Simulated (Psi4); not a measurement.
# Geometry relaxation of AlN₂H₅S (part 1 of 4)

System: AlN₂H₅S, SMILES [NH2][Al]([NH2])[SH].
Method: PBE0/def2-TZVP, RKS, dispersion D4 (Psi4 1.11).

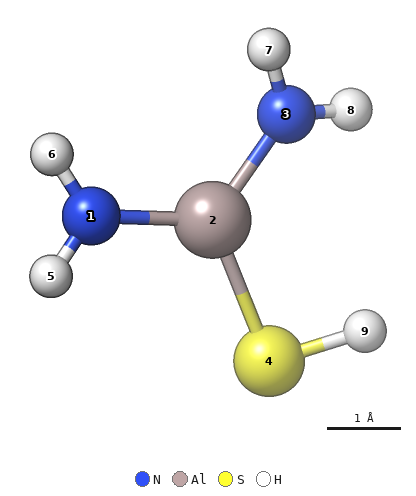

Fig. 1: The starting structure (ball-and-stick view, seen at a tilt; atoms are numbered from 1 in the order of the input). Sticks mark near contacts.

### Input (job.dat)
```
memory 4400 mb

molecule {
  0 1
  N     -0.214455     1.198866    -1.338651
  Al    -0.211246     0.071260     0.017230
  N      1.223021    -0.865800     0.442786
  S     -2.065638    -0.138147     1.164529
  H     -0.954393     1.870614    -1.510376
  H      0.499656     1.254760    -2.057320
  H      2.145645    -0.713543     0.053608
  H      1.226845    -1.654533     1.082448
  H     -1.416799    -0.698578     2.244681
  units angstrom
  symmetry c1
}

set basis def2-TZVP
set scf_type df
set geom_maxiter 50
set max_force_g_convergence 0.0002

energy_value, wavefunction = optimize('pbe0-d4', return_wfn=True)
```

Machine: 2 threads of AMD EPYC (Zen 3), 176 GiB of memory available, shared host.

Command:
```bash
psi4 job.dat job.out -n 2
```

### The program's output
```
Psi4 1.11 release

gradient() will perform analytic gradient computation.

   => Loading Basis Set <=

    Name: DEF2-TZVP
    Role: ORBITAL
    Keyword: BASIS

   => PBE0-D4(BJ,EEQ)ATM: Empirical Dispersion <=

        a1 =       0.400856
        a2 =       5.029288
       alp =      16.000000
        s6 =       1.000000
        s8 =       1.200655
        s9 =       1.000000
        ga =       3.000000
        gc =       2.000000
        wf =       6.000000

         ---------------------------------------------------------
                                   SCF
                              RKS Reference
                        2 Threads,   4196 MiB Core
         ---------------------------------------------------------

  ==> Geometry <==

    Molecular point group: c1
    Full point group: C1

    Geometry (in Angstrom), charge = 0, multiplicity = 1:

       Center              X                  Y                   Z               Mass
    ------------   -----------------  -----------------  -----------------  -----------------
         N            0.395408317272     1.174637596548    -1.610002231106    14.003074004430
         AL           0.398617317272     0.047031596548    -0.254121231106    26.981538530000
         N            1.832884317272    -0.890028403452     0.171434768894    14.003074004430
         S           -1.455774682728    -0.162375403452     0.893177768894    31.972071174400
         H           -0.344529682728     1.846385596548    -1.781727231106     1.007825032230
         H            1.109519317272     1.230531596548    -2.328671231106     1.007825032230
         H            2.755508317272    -0.737771403452    -0.217743231106     1.007825032230
         H            1.836708317272    -1.678761403452     0.811096768894     1.007825032230
         H           -0.806935682728    -0.722806403452     1.973329768894     1.007825032230

  Running in c1 symmetry.

  Rotational constants: A =      0.19605  B =      0.10148  C =      0.06703 [cm^-1]
  Rotational constants: A =   5877.56664  B =   3042.21563  C =   2009.55970 [MHz]
  Nuclear repulsion =  198.733812308945573

  Charge       = 0
  Multiplicity = 1
  Electrons    = 48
  Nalpha       = 24
  Nbeta        = 24

  ==> Algorithm <==

  SCF Algorithm Type is DF.
  DIIS enabled.
  MOM disabled.
  Fractional occupation disabled.
  Guess Type is SAD.
  Energy threshold   = 1.00e-08
  Density threshold  = 1.00e-08
  Integral threshold = 1.00e-12

  ==> Primary Basis <==

  Basis Set: DEF2-TZVP
    Blend: DEF2-TZVP
    Number of shells: 68
    Number of basis functions: 166
    Number of Cartesian functions: 186
    Spherical Harmonics?: true
    Max angular momentum: 3

  ==> DFT Potential <==

   => LibXC <=

    Version 7.1.2

   => Composite Functional: PBE0-D4BJEEQATM <=

    PBE0-d4bjeeqatm Hyb-GGA Exchange-Correlation Functional

    Deriv               =              1
    GGA                 =           TRUE
    Meta                =          FALSE

    Exchange Hybrid     =           TRUE
    MP2 Hybrid          =          FALSE

   => Exchange Functionals <=

    0.7500   Perdew, Burke & Ernzerhof

   => Exact (HF) Exchange <=

    0.2500               HF

   => Correlation Functionals <=

    1.0000   Perdew, Burke & Ernzerhof

   => LibXC Density Thresholds  <==

    XC_HYB_GGA_XC_PBEH:  1.00E-15

   => Molecular Quadrature <=

    Radial Scheme          =       TREUTLER
    Pruning Scheme         =           NONE
    Nuclear Scheme         =       TREUTLER

    Blocking Scheme        =         OCTREE
    BS radius alpha        =              1
    Pruning alpha          =              1
    Radial Points          =             75
    Spherical Points       =            302
    Total Points           =         194921
    Total Blocks           =           1481
    Max Points             =            256
    Max Functions          =            159
    Weights Tolerance      =       1.00E-15

   => Loading Basis Set <=

    Name: (DEF2-TZVP AUX)
    Role: JKFIT
    Keyword: DF_BASIS_SCF

  ==> Integral Setup <==

  DFHelper Memory: AOs need 0.106 GiB; user supplied 2.435 GiB.
  SCF_SUBTYPE=INCORE selected. In-core MEM_DF algorithm will be used.
  Using in-core AOs.

  ==> MemDFJK: Density-Fitted J/K Matrices <==

    J tasked:                   Yes
    K tasked:                   Yes
    wK tasked:                   No
    Memory [MiB]:              2493
    Algorithm:                 Core
    Schwarz Cutoff:           1E-12
    Mask sparsity (%):       4.7467
    Fitting Condition:        1E-10

   => Auxiliary Basis Set <=

  Basis Set: (DEF2-TZVP AUX)
    Blend: DEF2-UNIVERSAL-JKFIT
    Number of shells: 156
    Number of basis functions: 500
    Number of Cartesian functions: 596
    Spherical Harmonics?: true
    Max angular momentum: 4

  Cached 100.0% of DFT collocation blocks in 0.638 [GiB].

  Minimum eigenvalue in the overlap matrix is 2.6814978391E-03.
  Reciprocal condition number of the overlap matrix is 4.2511950399E-04.
    Using symmetric orthogonalization.

  ==> Pre-Iterations <==

  SCF Guess: Superposition of Atomic Densities via on-the-fly atomic UHF (no occupation information).

   -------------------------
    Irrep   Nso     Nmo
   -------------------------
     A        166     166
   -------------------------
    Total     166     166
   -------------------------

  ==> Iterations <==

                           Total Energy        Delta E     RMS |[F,P]|

   @DF-RKS iter SAD:  -752.13046438611593   -7.52130e+02   0.00000e+00
   @DF-RKS iter   1:  -752.33352742669535   -2.03063e-01   7.54975e-03 DIIS/ADIIS
   @DF-RKS iter   2:  -751.58837162851023    7.45156e-01   9.85396e-03 DIIS/ADIIS
   @DF-RKS iter   3:  -752.93543072847172   -1.34706e+00   1.10958e-03 DIIS/ADIIS
   @DF-RKS iter   4:  -752.94958525961306   -1.41545e-02   4.21253e-04 DIIS/ADIIS
   @DF-RKS iter   5:  -752.95168792959305   -2.10267e-03   7.39345e-05 DIIS
   @DF-RKS iter   6:  -752.95175390712564   -6.59775e-05   2.04059e-05 DIIS
   @DF-RKS iter   7:  -752.95176018671884   -6.27959e-06   4.86323e-06 DIIS
   @DF-RKS iter   8:  -752.95176042601554   -2.39297e-07   2.00591e-06 DIIS
   @DF-RKS iter   9:  -752.95176047227267   -4.62571e-08   4.93180e-07 DIIS
   @DF-RKS iter  10:  -752.95176047533391   -3.06125e-09   7.67889e-08 DIIS
   @DF-RKS iter  11:  -752.95176047542350   -8.95852e-11   2.28714e-08 DIIS
   @DF-RKS iter  12:  -752.95176047543225   -8.75389e-12   2.86370e-09 DIIS
  Energy and wave function converged.

  ==> Post-Iterations <==

   Electrons on quadrature grid:
      Ntotal   =   48.0000012485 ; deviation = 1.249e-06

    Orbital Energies [Eh]
    ---------------------

    Doubly Occupied:

       1A    -89.002527     2A    -56.130213     3A    -14.350006
       4A    -14.348136     5A     -7.983238     6A     -5.919285
       7A     -5.915436     8A     -5.912846     9A     -4.162633
      10A     -2.695932    11A     -2.691729    12A     -2.689943
      13A     -0.848838    14A     -0.839515    15A     -0.722086
      16A     -0.492218    17A     -0.483870    18A     -0.458870
      19A     -0.408365    20A     -0.390104    21A     -0.319212
      22A     -0.290812    23A     -0.263201    24A     -0.261496

    Virtual:

      25A     -0.000834    26A      0.025150    27A      0.035773
      28A      0.050039    29A      0.066310    30A      0.101636
      31A      0.116211    32A      0.123068    33A      0.137392
      34A      0.164472    35A      0.188896    36A      0.191219
      37A      0.201738    38A      0.222731    39A      0.243395
      40A      0.252762    41A      0.269552    42A      0.313655
      43A      0.321135    44A      0.368782    45A      0.373721
      46A      0.405852    47A      0.411561    48A      0.455622
      49A      0.460948    50A      0.466644    51A      0.470668
      52A      0.472255    53A      0.499887    54A      0.511168
      55A      0.521242    56A      0.537933    57A      0.557240
      58A      0.573165    59A      0.594269    60A      0.604062
      61A      0.666870    62A      0.722577    63A      0.735222
      64A      0.766951    65A      0.788872    66A      0.802300
      67A      0.810381    68A      0.820396    69A      0.856805
      70A      0.890667    71A      0.933131    72A      0.942844
      73A      0.991146    74A      1.036491    75A      1.048539
      76A      1.123288    77A      1.140870    78A      1.168706
      79A      1.305070    80A      1.320458    81A      1.375178
      82A      1.423273    83A      1.460464    84A      1.471974
      85A      1.484507    86A      1.530027    87A      1.532792
      88A      1.565117    89A      1.587362    90A      1.600011
      91A      1.638701    92A      1.648570    93A      1.683182
      94A      1.737735    95A      1.744040    96A      1.768466
      97A      1.787922    98A      1.839332    99A      1.851323
     100A      1.861549   101A      1.897898   102A      1.908551
     103A      1.922726   104A      1.939371   105A      1.941690
     106A      2.022619   107A      2.045947   108A      2.074501
     109A      2.107657   110A      2.157996   111A      2.172561
     112A      2.184461   113A      2.232119   114A      2.278810
     115A      2.285419   116A      2.338299   117A      2.423732
     118A      2.444714   119A      2.479875   120A      2.628722
     121A      2.649244   122A      2.687299   123A      2.704171
     124A      2.712375   125A      2.848326   126A      2.874928
     127A      2.938488   128A      2.956525   129A      3.177889
     130A      3.202381   131A      3.340008   132A      3.342989
     133A      3.951608   134A      4.002721   135A      4.126158
     136A      4.175217   137A      4.278720   138A      4.291662
     139A      4.296104   140A      4.328575   141A      4.436669
     142A      4.461618   143A      4.646706   144A      4.694505
     145A      4.812059   146A      4.832155   147A      4.835923
     148A      4.842476   149A      5.036772   150A      5.061767
     151A      5.084636   152A      5.229168   153A      5.331465
     154A      5.332786   155A      5.698111   156A      5.703033
     157A      8.074550   158A      8.918269   159A      9.041614
     160A      9.209220   161A      9.254631   162A      9.678794
     163A      9.826703   164A     18.718503   165A     31.776670
     166A     31.817251

    Final Occupation by Irrep:
              A
    DOCC [    24 ]
    NA   [    24 ]
    NB   [    24 ]

  @DF-RKS Final Energy:  -752.95176047543225

   => Energetics <=

    Nuclear Repulsion Energy =            198.7338123089455735
    One-Electron Energy =               -1436.1287976031408107
    Two-Electron Energy =                 529.6614853930685740
    DFT Exchange-Correlation Energy =     -45.2127132656476931
    Empirical Dispersion Energy =          -0.0055473086577693
    VV10 Nonlocal Energy =                  0.0000000000000000
    Total Energy =                       -752.9517604754322520

Computation Completed

Properties will be evaluated at   0.000000,   0.000000,   0.000000 [a0]

Properties computed using the SCF density matrix

 Multipole Moments:

 ------------------------------------------------------------------------------------
     Multipole            Electronic (a.u.)      Nuclear  (a.u.)        Total (a.u.)
 ------------------------------------------------------------------------------------

 L = 1.  Multiply by 2.5417464519 to convert [e a0] to [Debye]
 Dipole X            :         -3.0377485            3.8511659            0.8134174
 Dipole Y            :          0.0562529           -0.1072483           -0.0509955
 Dipole Z            :          0.9525160           -1.1837605           -0.2312445
 Magnitude           :                                                    0.8471850

 ------------------------------------------------------------------------------------

	total time  =         12 seconds =       0.20 minutes

         ------------------------------------------------------------
                                   SCF GRAD
         ------------------------------------------------------------

  ==> Geometry <==

    Molecular point group: c1
    Full point group: C1

    Geometry (in Angstrom), charge = 0, multiplicity = 1:

       Center              X                  Y                   Z               Mass
    ------------   -----------------  -----------------  -----------------  -----------------
         N            0.395408317272     1.174637596548    -1.610002231106    14.003074004430
         AL           0.398617317272     0.047031596548    -0.254121231106    26.981538530000
         N            1.832884317272    -0.890028403452     0.171434768894    14.003074004430
         S           -1.455774682728    -0.162375403452     0.893177768894    31.972071174400
         H           -0.344529682728     1.846385596548    -1.781727231106     1.007825032230
         H            1.109519317272     1.230531596548    -2.328671231106     1.007825032230
         H            2.755508317272    -0.737771403452    -0.217743231106     1.007825032230
         H            1.836708317272    -1.678761403452     0.811096768894     1.007825032230
         H           -0.806935682728    -0.722806403452     1.973329768894     1.007825032230

  Nuclear repulsion =  198.733812308945573

  ==> Basis Set <==

  Basis Set: DEF2-TZVP
    Blend: DEF2-TZVP
    Number of shells: 68
    Number of basis functions: 166
    Number of Cartesian functions: 186
    Spherical Harmonics?: true
    Max angular momentum: 3

  ==> DFJKGrad: Density-Fitted SCF Gradients <==

    Gradient:                    1
    J tasked:                  Yes
    K tasked:                  Yes
    wK tasked:                  No
    Integrals threads:           2
    Memory [MiB]:             3147
    Schwarz Cutoff:          1E-12
    Fitting Condition:       1E-10

   => Auxiliary Basis Set <=

  Basis Set: (DEF2-TZVP AUX)
    Blend: DEF2-UNIVERSAL-JKFIT
    Number of shells: 156
    Number of basis functions: 500
    Number of Cartesian functions: 596
    Spherical Harmonics?: true
    Max angular momentum: 4

   => Molecular Quadrature <=

    Radial Scheme          =       TREUTLER
    Pruning Scheme         =           NONE
    Nuclear Scheme         =       TREUTLER

    Blocking Scheme        =         OCTREE
    BS radius alpha        =              1
    Pruning alpha          =              1
    Radial Points          =             75
    Spherical Points       =            302
    Total Points           =         194921
    Total Blocks           =           1481
    Max Points             =            256
    Max Functions          =            159
    Weights Tolerance      =       1.00E-15
```

Timing: the Psi4 run behind this (9 atoms in its input) took 38 s of wall time on 2 threads of AMD EPYC 7R43 (Zen 3). The machine was shared with other jobs.
